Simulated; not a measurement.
# 2H-ScCl2 monolayer in a perpendicular field, part 2 of 3

What dipole does a perpendicular field induce in the 2H-ScCl2 monolayer, and does the gap follow? A positive field points along +c.

Plane-wave DFT, PBE-D3(BJ), built-in PAW.

So far. Step 2 (Relaxing the slab): The lattice constant a goes from 3.499 to 3.479 Å.

### 3. Atoms held, field 0

A sawtooth potential applies the field, turning back in the middle of the vacuum. With the dipole correction the typed value is the field outside the slab. The induced dipole is small, so the SCF threshold is tight.

The cell differs from the one that the last finished run ended in (c 37.845 → 21.259 Å).

input.yaml

```yaml
crystal:
  lattice:
    - [3.4792177742, 0.0, 0.0]
    - [-1.7396088871, 3.0130909777, 0.0]
    - [0.0, 0.0, 21.2589735862]
  atoms:
    - { symbol: Cl, position: [0.3333333333, 0.6666666667, 0.4233506365], spin: 0.01 }
    - { symbol: Sc, position: [0.0, 0.0, 0.5], spin: 0.51 }
    - { symbol: Cl, position: [0.3333333333, 0.6666666667, 0.5766493635], spin: 0.01 }
magnetization:
  spin_polarized: true
kpoints:
  mp_grid: { grid: [18, 18, 1] }
  band_path:
    path: [[0, 0, 0], [0.5, 0, 0], [0.33333333, 0.33333333, 0], [0, 0, 0]]
    npoints: 16
hamiltonian:
  xc: pbe
  dispersion: d3bj
scf:
  occupations: { method: fermi_dirac, width: 0.05 }
  convergence: { dr2_threshold: 1.0e-10 }
efield:
  axis: 3
  dipole_correction: true
  ramp_position: 0.97
  ramp_width: 0.06
  amplitude: 0
output:
  dos: { projected: true, e_range: [-6, 5] }
  bader: true
  write_potential: true
  write_density: true
  volumetric_format: npy
  elf: true
```

Run with:

```sh
$ dft run input.yaml --threads 2 --pin off --max-ram 3072MiB --backend cpu --events-out ev --progress --plain --runs-dir out
```

Numbers of over 12 decimals in the logs are rounded to 6 here.

Output:

```text
[...]
Crystal: 3 atoms, lattice volume = 222.862 Å³
Basis set: ecut = 420 eV, 4325 PW (Γ)
Bands: 17, of which v1, the nominal top of the filled ones, is band 13 counted from 1 (12 counted from 0)
Symmetry: 6 space group operations
k-points: 37 of 324 (time reversal used)
[...]
Starting moments: Σ|m| = 0.53 μB on 3 of 3 sites
[...]
SCF iter   1: F=—  HF=-4300.104553 eV  |F-HF|=—  |Δ(HF+E_count)|=         —  Δρ=8.04e-3 (↑8.04e-3 ↓7.77e-3)  dr2=9.52e-1  dr2_m=3.84e-2  M=0.238 μB ∫|m|=0.248 μB  β_m=0.54  ethr=3.10e-3  p=0.000 e·Å  D=2.04e-14 V/Å  ΔV_dip=-0.00 eV  dr2_dipole=2.17e-10  V_vac-E_F(+/−)=5.00/5.00 eV  ⟨swp⟩=7.8  Hψ=7762  notcnv=0
[...]
efield: sawtooth ramp at fractional position 0.9700 (set: `efield.ramp_position`, or a place that a band, a saddle search or an elastic batch's reference lends), width 0.0600; the density the first Hamiltonian is built on has a dipole p = 0.000 e·Å; the dipole correction subtracts the counter field D = 2.04e-14 V/Å, which shifts the + side's vacuum level by -0.00 eV against the − side's; the planar-averaged density in the ramp window peaks in size at 7.0e-7 e/Å³
[...]
SCF iter   2: F=—  HF=-4300.536940 eV  |F-HF|=—  |Δ(HF+E_count)|=   4.32e-1  Δρ=4.39e-3 (↑4.39e-3 ↓3.79e-3)  dr2=2.32e-1  dr2_m=5.96e-3  M=0.299 μB ∫|m|=0.305 μB  β_m=0.44  ethr=3.10e-3  p=0.000 e·Å  D=1.21e-5 V/Å  ΔV_dip=-0.00 eV  dr2_dipole=7.85e-10  V_vac-E_F(+/−)=4.45/4.45 eV  ⟨swp⟩=2.2  Hψ=2127  notcnv=0
density mixer auto → msr1: a metal under ldos (density of states about μ 0.83 of a free-electron gas's, 12 screened modes)
SCF iter   3: F=—  HF=-4301.009795 eV  |F-HF|=—  |Δ(HF+E_count)|=   4.73e-1  Δρ=2.86e-3 (↑2.29e-3 ↓2.86e-3)  dr2=2.37e-2  dr2_m=7.44e-3  M=0.489 μB ∫|m|=0.495 μB  β_m=0.72  ethr=9.27e-4  p=0.000 e·Å  D=1.67e-5 V/Å  ΔV_dip=-0.00 eV  dr2_dipole=2.26e-9  V_vac-E_F(+/−)=4.01/4.01 eV  ⟨swp⟩=2.0  Hψ=2110  notcnv=0
[...]
SCF iter  14: F=-4301.143359 eV  HF=-4301.143359 eV  |F-HF|=1.82e-11  |Δ(HF+E_count)|=  4.13e-10  Δρ=3.99e-8 (↑3.99e-8 ↓2.90e-8)  dr2=1.00e-11  dr2_m=9.34e-13  M=0.984 μB ∫|m|=1.017 μB  ethr=1.00e-12  p=-0.000 e·Å  D=-1.22e-7 V/Å  ΔV_dip=0.00 eV  dr2_dipole=4.18e-14  V_vac-E_F(+/−)=4.12/4.12 eV  ⟨swp⟩=1.8  Hψ=4161  notcnv=0
SCF 1 converged in 14 iterations: F = -4301.143359 eV  dr2 = 1.00e-11
[...]
NSCF: frozen V_eff on 49 k-points
efield: sawtooth ramp at fractional position 0.9700 (kept from the solve that this one continues, or follows in the run), width 0.0600; the density the first Hamiltonian is built on has a dipole p = -0.000 e·Å; the dipole correction subtracts the counter field D = -1.22e-7 V/Å, which shifts the + side's vacuum level by +0.00 eV against the − side's; the planar-averaged density in the ramp window peaks in size at 8.1e-7 e/Å³
SCF converged after 14 iterations
Magnetization: 0.9836 μB (12.9918 up, 12.0082 down)
Absolute magnetization: 1.0157 μB (∫|ρ↑−ρ↓|, with the PAW one-centre terms)
[...]
Per-site moments (μB) at R_I (Å): [(0.014915, 1.066950), (0.509236, 1.066950), (0.014915, 1.066950)]
Free energy (F): -4301.143359 eV
[...]
Internal energy: -4301.140491 eV  (E = F + TS)
E sigma→0 (E₀):  -4301.141925 eV
Entropy (-TS):   -0.002868 eV (-0.956 meV/atom)
Fermi energy:    -0.581486 eV
Dipole field:    D = 0.000000 V/Å  (p = 0.000000 e·Å, saw-weighted, corrected)
Work function:   Φ+ = 4.1151 eV   Φ− = 4.1151 eV
Levels:          The Fermi level and band energies are counted from a zero that moves with the ramp; work functions are not
[...]
--- Band table (eV; the first three rows and the last of 74) ---
  k-point 0 ↑: bands = [... 9 lower, -5.0833, -4.7369, -4.7369, -0.6100, 0.4375, 0.4375, 1.0328, 1.0328]
  k-point 1 ↑: bands = [... 9 lower, -5.0858, -4.8039, -4.7667, -0.6409, 0.4352, 0.4548, 1.0174, 1.0667]
  k-point 2 ↑: bands = [... 9 lower, -5.0934, -4.9723, -4.8499, -0.7378, 0.4487, 0.5085, 0.9988, 1.1605]
  k-point 36 ↓: bands = [... 9 lower, -6.4341, -6.0772, -5.1874, 0.3085, 1.5545, 1.8591, 2.2437, 2.3240]
--- Bader charges: 3 sites ---
  site symbol  charge [e]  shift [e]    m [muB]
     0     Cl     -0.7454     0.0003     0.1222
     1     Sc      1.4908     0.0005     0.7392
     2     Cl     -0.7454     0.0003     0.1222
  estimated error of the sums over rays = 3.7e-4 e
```

Wall time 18 s (2 threads of Intel Xeon 6975P-C (Granite Rapids), shared host); peak memory 0.73 GiB.

Numbers from this step:

- energy at zero smearing: -4301.1419 eV
- total moment: 0.9836 μB
- site moments: 0.01492, 0.5092, 0.01492 μB
- dipole along the normal: 1.71e-7 e·Å
- gap along the path: 0.129 eV
- ionisation energy, upper face: 4.144 eV
- electron affinity, upper face: 4.015 eV
- gap, the smaller of path and mesh: 0.1290 eV

Running mean over a fixed 2.5 Å (it still follows the layers) of the planar mean; the ramp of the sawtooth is left out. Table of electron's electrostatic potential energy less the Fermi level by z:

```csv
z (Å),electron's electrostatic potential energy less the Fermi level (eV)
4,4.12
6,4.10
8,-0.145
10,-8.28
12,-5.67
14,3.14
16,4.11
18,4.12
```

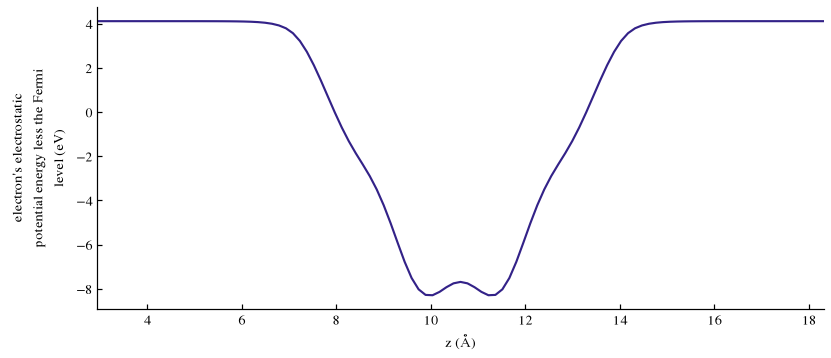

Electron's electrostatic potential energy less the Fermi level against z.

The density of states has structure finer than the step of the table below, so its rows give means over 0.25 eV, whole bins alone (the curve runs from -6 to 1.31 eV). Peaks (eV: height): total -4.620: 26.9, 0.420: 3.26; up -4.620: 23.4, 1.030: 3.03; down -5.920: 5.22, -4.590: 12.6, 0.420: 3.26.

The density of states by energy, zero at the Fermi level of the run, which the smearing sets inside the gap; means over each step; values in states/eV a cell:

```csv
energy (eV),total,up,down
-5.75,1.82,0.838,0.978
-5.50,2.26,1.20,1.06
-5.25,3.23,1.65,1.58
-5.00,4.72,2.38,2.34
-4.75,6.05,3.65,2.41
-4.50,10.3,4.91,5.41
-4.25,1.30,0.567,0.730
-4.00,0.0122,0,0.0122
-3.75,0,0,0
-3.50,0,0,0
-3.25,0,0,0
-3.00,0,0,0
-2.75,0,0,0
-2.50,0,0,0
-2.25,0,0,0
-2.00,0,0,0
-1.75,0,0,0
-1.50,0,0,0
-1.25,0,0,0
-1.00,0.345,0.345,0
-0.75,1.66,1.66,0
-0.50,1.28,1.28,0
-0.25,0.584,0.584,0
0.00,0.218,0.129,0.0893
0.25,1.44,0,1.44
0.50,1.67,0,1.67
0.75,0.796,0,0.796
1.00,0.902,0.896,0.00588
```

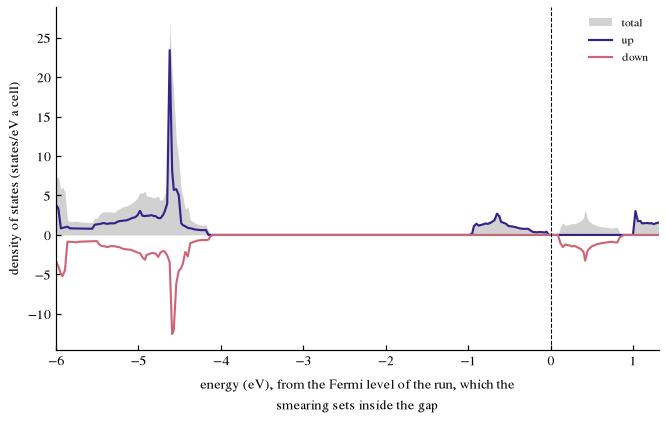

Density of states against energy. Down spins are drawn negative.

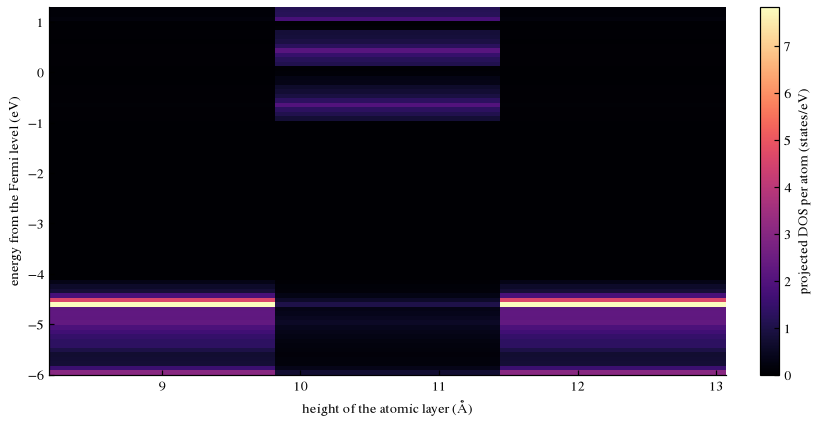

Projected DOS per atom over height of the atomic layer and energy from the Fermi level. Layers: Cl Sc Cl from below.

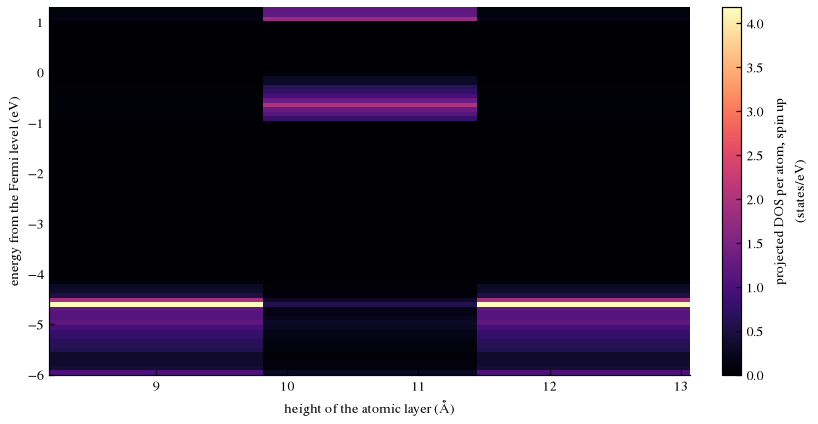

Projected DOS per atom, spin up over height of the atomic layer and energy from the Fermi level. Layers: Cl Sc Cl from below.

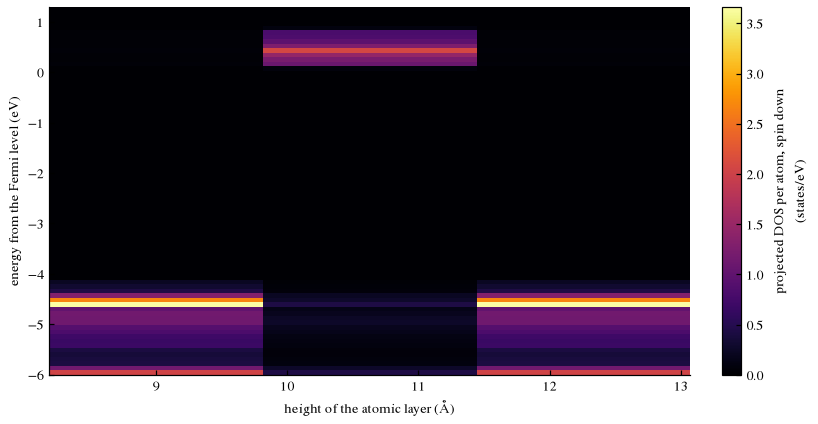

Projected DOS per atom, spin down over height of the atomic layer and energy from the Fermi level. Layers: Cl Sc Cl from below.

Deep bands are left out, so band numbers here count from the lowest band kept and differ from the log's. Electronic bands along the path, in eV, zero at the Fermi level of the run, which the smearing sets inside the gap; # counts the bands kept:

```csv
point,up #7,up #8,up #9,up #10,down #7,down #8,down #9,down #10
Γ,-0.03,1.02,1.02,1.61,0.83,1.68,1.68,1.87
M,-0.95,1.95,2.03,2.10,0.10,2.38,2.68,2.71
K,-0.22,1.31,2.19,2.22,0.89,2.14,2.44,2.83
Γ,-0.03,1.02,1.02,1.61,0.83,1.68,1.68,1.87
```

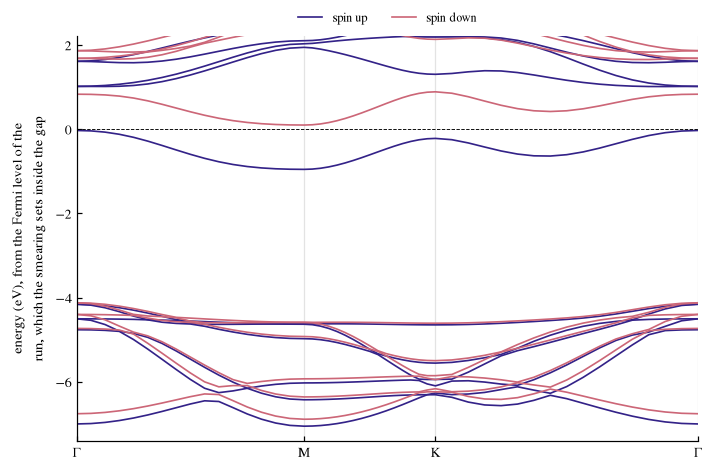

Electronic bands along the path; the two colours are the two spins.

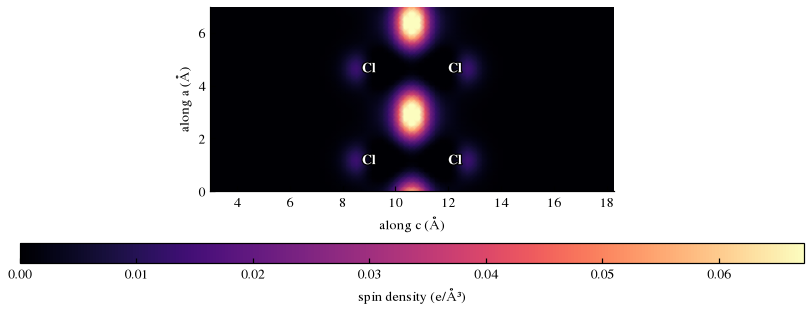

Spin density in the ca plane at fractional y = 0.667, with atoms of Cl within 0.2 Å of it. The far vacuum is left out of the map.

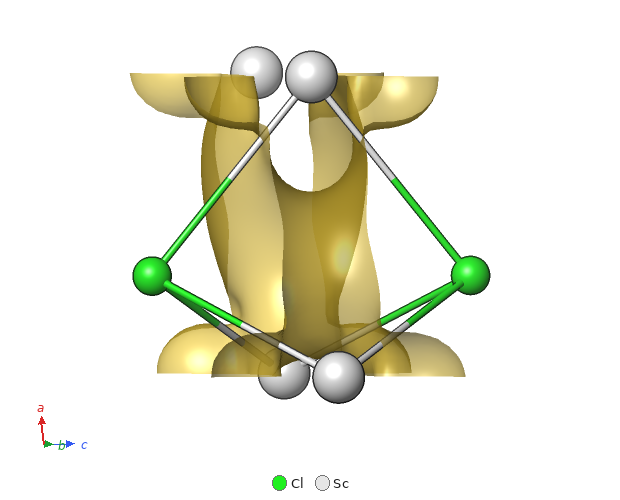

Surface of spin density = 0.029 e/Å³, which holds about 70 % of the integral of its size. Bonds to atoms that aren't drawn are left out.

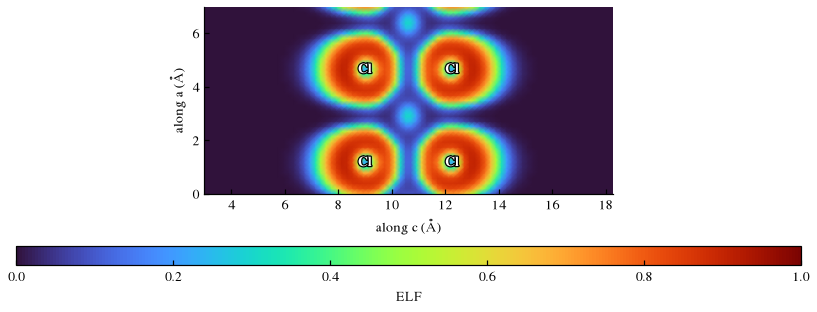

ELF in the ca plane at fractional y = 0.667, with atoms of Cl within 0.2 Å of it. It is the smooth field of the valence electrons, not physical close to the nuclei. The far vacuum is left out of the map.

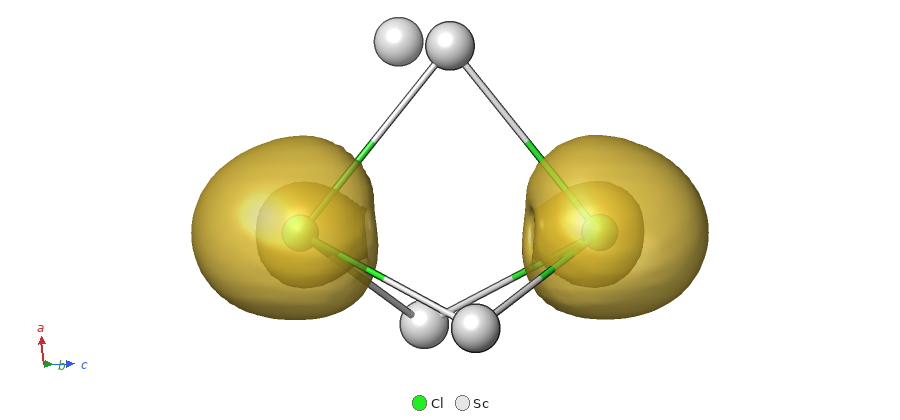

Surface of ELF = 0.83. Bonds to atoms that aren't drawn are left out.

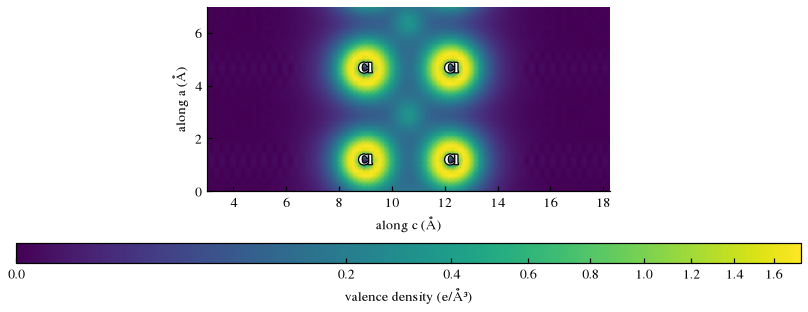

Valence density in the ca plane at fractional y = 0.667, with atoms of Cl within 0.2 Å of it. It is the smooth field of the valence electrons, not physical close to the nuclei. The colour scale is stretched toward low values. The far vacuum is left out of the map.

The gap is 0.13 eV, with the valence edge 4.14 eV and the conduction edge 4.01 eV under the upper vacuum level.

### 4. Single point, field 0.1 V/Å

Edit input.yaml of step 3 so:

```diff
@@ -27,6 +27,4 @@
   ramp_width: 0.06
-  amplitude: 0
+  amplitude: 0.1
 output:
-  dos: { projected: true, e_range: [-6, 5] }
-  bader: true
   write_potential: true
@@ -34,2 +32 @@
   volumetric_format: npy
-  elf: true
```

Output:

```text
[...]
Crystal: 3 atoms, lattice volume = 222.862 Å³
Basis set: ecut = 420 eV, 4325 PW (Γ)
Bands: 17, of which v1, the nominal top of the filled ones, is band 13 counted from 1 (12 counted from 0)
Symmetry: 6 space group operations
k-points: 37 of 324 (time reversal used)
[...]
Starting moments: Σ|m| = 0.53 μB on 3 of 3 sites
[...]
k-point 0 ↑: bands = [... 9 lower, -5.0853, -4.7356, -4.7356, -0.6104, 0.4372, 0.4372, 1.0325, 1.0325]
  k-point 1 ↑: bands = [... 9 lower, -5.0879, -4.8028, -4.7652, -0.6413, 0.4348, 0.4545, 1.0170, 1.0664]
  k-point 2 ↑: bands = [... 9 lower, -5.0962, -4.9717, -4.8478, -0.7382, 0.4482, 0.5082, 0.9983, 1.1602]
  k-point 36 ↓: bands = [... 9 lower, -6.4351, -6.0764, -5.1870, 0.3081, 1.5542, 1.8587, 2.2432, 2.3239]
[key lines of the parts left out:]
SCF converged after 14 iterations
Magnetization: 0.9836 μB (12.9918 up, 12.0082 down)
Free energy (F): -4301.144659 eV
Fermi energy:    -0.581846 eV
Dipole field:    D = 0.021115 V/Å  (p = 0.026006 e·Å, saw-weighted, corrected)
```

Wall time 13 s (2 threads); peak memory 0.75 GiB.

The dipole is 0.0260 e·Å, and the gap 0.129 eV.

### 5. Single point, field -0.1 V/Å

Edit input.yaml of step 4 so:

```diff
@@ -27,3 +27,3 @@
   ramp_width: 0.06
-  amplitude: 0.1
+  amplitude: -0.1
 output:
```

Output:

```text
[...]
Crystal: 3 atoms, lattice volume = 222.862 Å³
Basis set: ecut = 420 eV, 4325 PW (Γ)
Bands: 17, of which v1, the nominal top of the filled ones, is band 13 counted from 1 (12 counted from 0)
Symmetry: 6 space group operations
k-points: 37 of 324 (time reversal used)
[...]
Starting moments: Σ|m| = 0.53 μB on 3 of 3 sites
[...]
k-point 0 ↑: bands = [... 9 lower, -5.0853, -4.7356, -4.7356, -0.6104, 0.4372, 0.4372, 1.0325, 1.0325]
  k-point 1 ↑: bands = [... 9 lower, -5.0879, -4.8028, -4.7652, -0.6413, 0.4348, 0.4544, 1.0170, 1.0664]
  k-point 2 ↑: bands = [... 9 lower, -5.0962, -4.9717, -4.8478, -0.7382, 0.4482, 0.5082, 0.9983, 1.1602]
  k-point 36 ↓: bands = [... 9 lower, -6.4351, -6.0764, -5.1870, 0.3081, 1.5542, 1.8587, 2.2432, 2.3239]
[key lines of the parts left out:]
SCF converged after 14 iterations
Magnetization: 0.9836 μB (12.9918 up, 12.0082 down)
Free energy (F): -4301.144659 eV
Fermi energy:    -0.581848 eV
Dipole field:    D = -0.021115 V/Å  (p = -0.026006 e·Å, saw-weighted, corrected)
```

Elapsed: 12 s, on 2 threads; peak memory 0.75 GiB.

The dipole is -0.0260 e·Å, and the gap 0.129 eV.

### 6. Atoms held, field 0.5 V/Å

Edit input.yaml of step 5 so:

```diff
@@ -27,3 +27,3 @@
   ramp_width: 0.06
-  amplitude: -0.1
+  amplitude: 0.5
 output:
```

Output:

```text
[...]
Crystal: 3 atoms, lattice volume = 222.862 Å³
Basis set: ecut = 420 eV, 4325 PW (Γ)
Bands: 17, of which v1, the nominal top of the filled ones, is band 13 counted from 1 (12 counted from 0)
Symmetry: 6 space group operations
k-points: 37 of 324 (time reversal used)
[...]
Starting moments: Σ|m| = 0.53 μB on 3 of 3 sites
[...]
k-point 0 ↑: bands = [... 9 lower, -5.1303, -4.7083, -4.7083, -0.6216, 0.4295, 0.4295, 1.0244, 1.0244]
  k-point 1 ↑: bands = [... 9 lower, -5.1355, -4.7793, -4.7352, -0.6517, 0.4251, 0.4468, 1.0043, 1.0583]
  k-point 2 ↑: bands = [... 9 lower, -5.1528, -4.9580, -4.8087, -0.7471, 0.4348, 0.5004, 0.9831, 1.1522]
  k-point 36 ↓: bands = [... 9 lower, -6.4599, -6.0593, -5.1795, 0.2997, 1.5458, 1.8485, 2.2303, 2.3196]
[key lines of the parts left out:]
SCF converged after 13 iterations
Magnetization: 0.9838 μB (12.9919 up, 12.0081 down)
Free energy (F): -4301.175890 eV
Fermi energy:    -0.590993 eV
Dipole field:    D = 0.105752 V/Å  (p = 0.130246 e·Å, saw-weighted, corrected)
```

Run time: 13 s. Hardware: 2 threads; peak memory 0.75 GiB.

The dipole is 0.130 e·Å, and the gap 0.132 eV.

(Continued in part 3 of 3.)

[Logs are printed without paths, hosts, clocks, repeated set-up lines and the standing remarks that a program may print on its own settings, such as how far it seeks lower states.]

[Hosts, paths, dates, database ids (printed as entryN), source tags and the programs' standing remarks are cut or masked in the printed files.]

[Maps of the electrostatic potential energy from the program leave out the sawtooth potential of an applied field or a dipole correction, so their vacuum need not be flat; planar profiles and work functions include it.]
